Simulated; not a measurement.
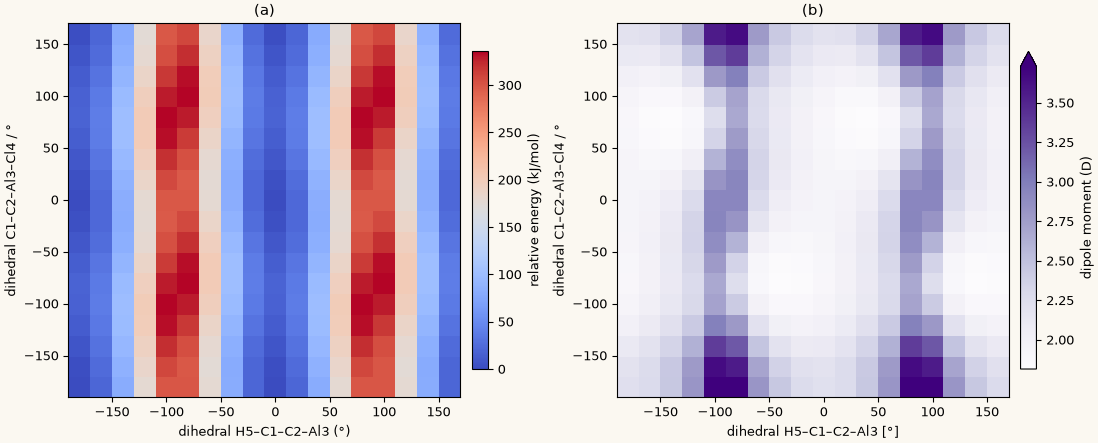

C₂H₄AlCl, SMILES C=[CH][AlH][Cl]. The first coordinate is: dihedral H5–C1–C2–Al3; the second: dihedral C1–C2–Al3–Cl4. Nothing is relaxed (all other coordinates rigid). The grid has 18 × 18 points; 294 points were computed and 30 follow by symmetry. Points are written as (first, second). Energies: kJ/mol, counted from the lowest grid point. The dihedral twists a double bond; near 90° a spin-restricted reference is unreliable. Theory: RHF/def2-TZVP.

Panel (a) is the energy; panel (b) is the computed dipole moment, in D.

Drawn: one coloured cell a grid point.

How does the dipole moment vary over the map, and what is it at the lowest grid point?

Answer. Leaving out the highest fifth of the energies, it runs from 1.82 D at (40°, 80°) to 2.95 D at (100°, 20°). At the lowest grid point, (0°, −180°), it is 2.23 D.

The run behind this (8 atoms in its input) took 37 min of wall time on one thread of Arm Neoverse N1. The host was shared with other jobs. The program was a development build.
